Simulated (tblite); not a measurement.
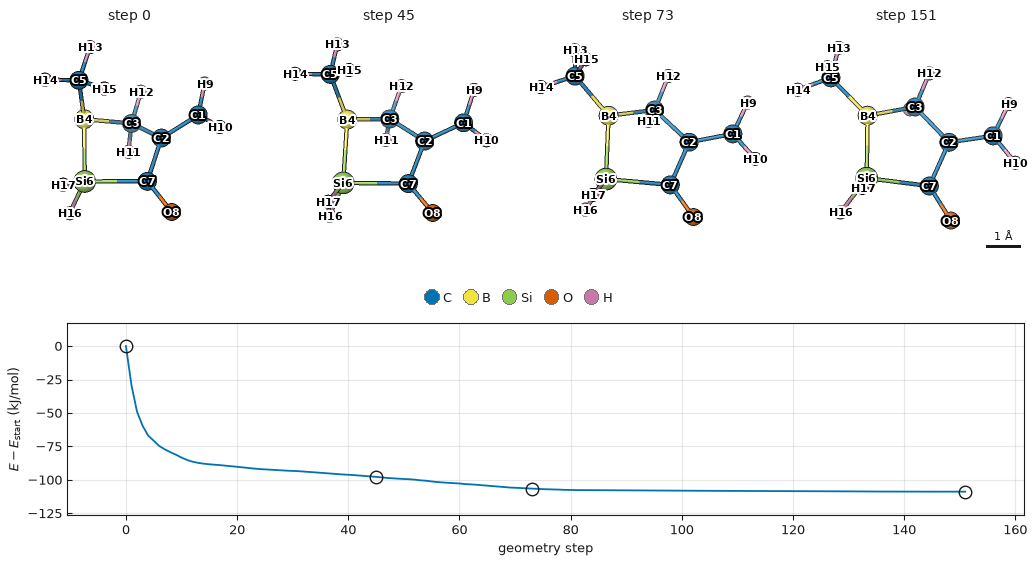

Frames of a relaxation of C5H9BOSi, marked on the history of the run. The picture is a ball-and-stick view, seen face on.

All numbers below come from tblite 0.8.0, GFN2-xTB geometry optimisation, gas phase. 

**Describe the path.**

Over 151 geometry steps the energy falls by 108.8 kJ/mol. The atom that moves furthest after the best rigid fit is H15 (1.74 Å). Largest moves by element: H 1.74 Å, C 0.90 Å, O 0.66 Å, B 0.60 Å, Si 0.50 Å. Near-neighbour distances that change, for instance: Si6–C7 1.875 → 1.939 Å, C2–C3 1.446 → 1.506 Å, C7–O8 1.266 → 1.213 Å, B4–C5 1.604 → 1.568 Å. Bond angles that change, for instance: C5–B4–Si6 115.1° → 130.9°, C3–B4–Si6 95.3° → 107.4°, B4–Si6–H16 110.9° → 120.7°. Among other motions, torsion angles change about C2–C3 by about 35°. From step 0 to 45: H15 moves most (0.70 Å), energy −97.8 kJ/mol. From step 45 to 73: H10 moves most (0.78 Å), energy −8.78 kJ/mol. From step 73 to 151: H14 moves most (0.61 Å), energy −2.29 kJ/mol.

The GFN2-xTB geometry optimisation behind this (17 atoms in its input) needed 1.9 s of wall time on one thread of Arm Neoverse N1, with a peak memory of 0.18 GiB. The host was shared with other jobs.
